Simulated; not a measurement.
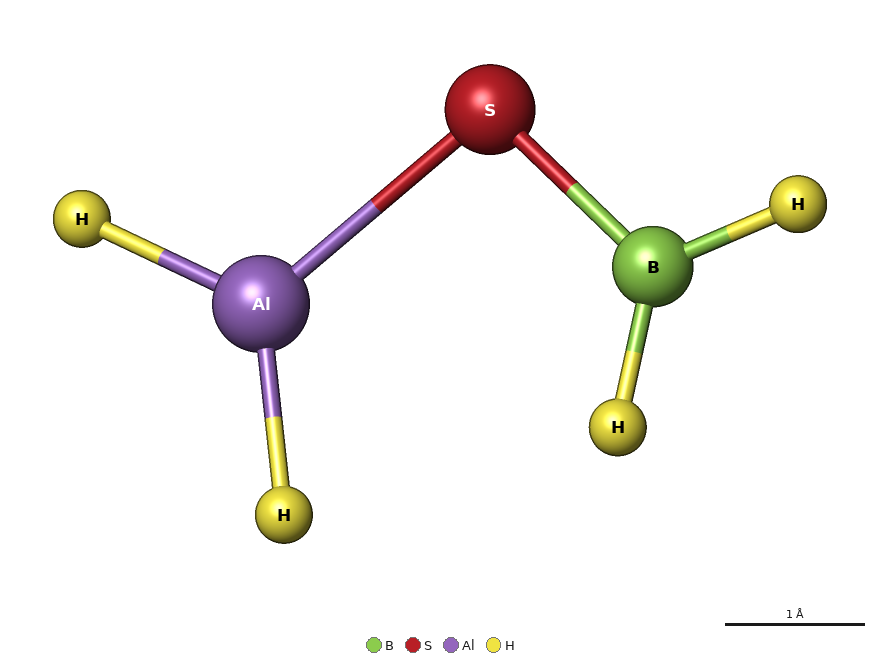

Starting geometry of the run.

Input:

```yaml
crystal:
  periodic: [false, false, false]
  atoms:
    - {symbol: B, position_ang: [-1.424116, 0.265100, -0.512658]}
    - {symbol: S, position_ang: [-0.039856, 1.333734, -0.145957]}
    - {symbol: Al, position_ang: [1.430555, -0.182695, 0.486692]}
    - {symbol: H, position_ang: [-1.350297, -0.919122, -0.379970]}
    - {symbol: H, position_ang: [-2.427033, 0.785191, -0.896431]}
    - {symbol: H, position_ang: [1.018320, -1.705542, 0.487813]}
    - {symbol: H, position_ang: [2.853627, 0.355333, 0.915012]}
basis:
  gaussian: {orbitals: "6-31G*"}
hamiltonian: {xc: {name: revPBE}, dispersion: d4}
md: {timestep: 1 fs, n_steps: 30, ensemble: nvt_nose_hoover, temperature: 1500, initial_velocities: maxwell_boltzmann, seed: 587}
```

Command:

```sh
dft run in.yaml --threads 2 --pin off --events-out ev --progress --plain --max-ram 4352MiB
```

Result (its end):

```
mean field -18169.42365190 eV, -667.7140035295 hartree, gradient 1.6e-5 eV, S^2 0.000000; 1 other end points of the search recorded, 0 dependent functions left out
the calculation of the forces begins
reference -18169.42370515 eV, -667.7140054865 hartree; 19, 19 occupied and 42, 42 virtual orbitals, 739 factors
md step    30: t =    30.00 fs  T =   760.8 K  F+E_penalty+E_count = -18169.78143336 eV  E_kin = 0.491679 eV  conserved = -18169.30750241 eV  (25 SCF iters, 7 dispersion substeps)
Total energy: -18169.78148661 eV, -667.7271537128 hartree
Atom 0 at    -1.451235     0.270916    -0.438444 Å, force    -0.881718    -1.012643     0.389991 eV/Å
Atom 1 at    -0.035704     1.381213    -0.207540 Å, force     0.052628    -0.772463    -0.076403 eV/Å
Atom 2 at     1.438214    -0.243920     0.501901 Å, force     0.431792     1.470952     1.121406 eV/Å
Atom 3 at    -1.313900    -1.028991    -0.295054 Å, force    -0.196601     1.703443    -0.310155 eV/Å
Atom 4 at    -2.623914     0.769581    -0.590885 Å, force     1.418709    -0.575469     0.048905 eV/Å
Atom 5 at     1.618395    -1.744341    -0.051149 Å, force    -0.118129     0.190821     0.022744 eV/Å
Atom 6 at     2.367801     0.585972     1.819206 Å, force    -0.706681    -1.004640    -1.196488 eV/Å
Dipole moment:     0.177911    -0.273617    -0.026799 e Å
```

The calculation finished and met its thresholds.

Run time: the run behind this (7 atoms in its input) took 27 s (wall time) on 2 threads of Arm Neoverse V1. The host was shared, so the time is rough. The program was a development build.
